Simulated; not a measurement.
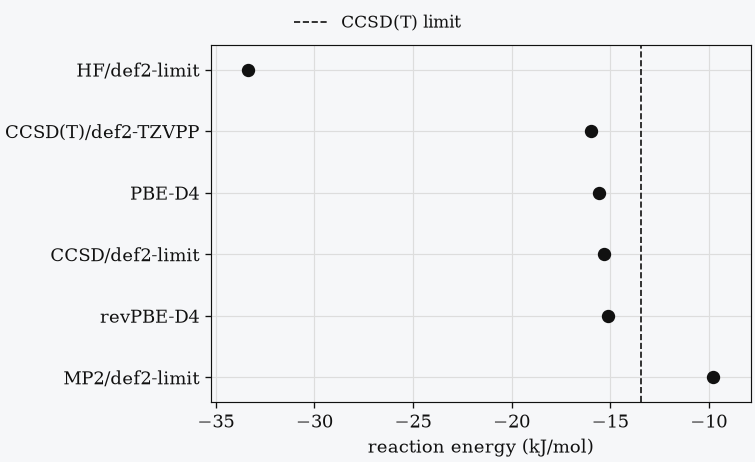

Electronic reaction energy of C₂H₈OSSi (CSC[SiH2]O) → C₂H₈OSSi (CO[SiH2]SC) (SMILES in brackets) at several levels (functionals in def2-TZVPP unless a basis is named), isolated molecules at PBE0-D4 triple-zeta geometries, minima by their frequencies, no zero-point or thermal terms. The line is frozen-core CCSD(T) at the basis limit (MP2 extrapolated from triple and quadruple zeta, plus CCSD(T) less MP2 in a smaller set). The distance of CCSD(T)/def2-TZVPP to the limit includes basis error.

What range do the values span, the line included?

Answer. From −33.4 kJ/mol (HF/def2-limit) to −9.8 kJ/mol (MP2/def2-limit).

Which level comes closest to the line (CCSD(T) limit), and which misses most?

Answer. Closest revPBE-D4 (−15.1 kJ/mol), against −13.4 kJ/mol; farthest HF/def2-limit (−33.4 kJ/mol).

Caveats: one conformer of each flexible molecule.
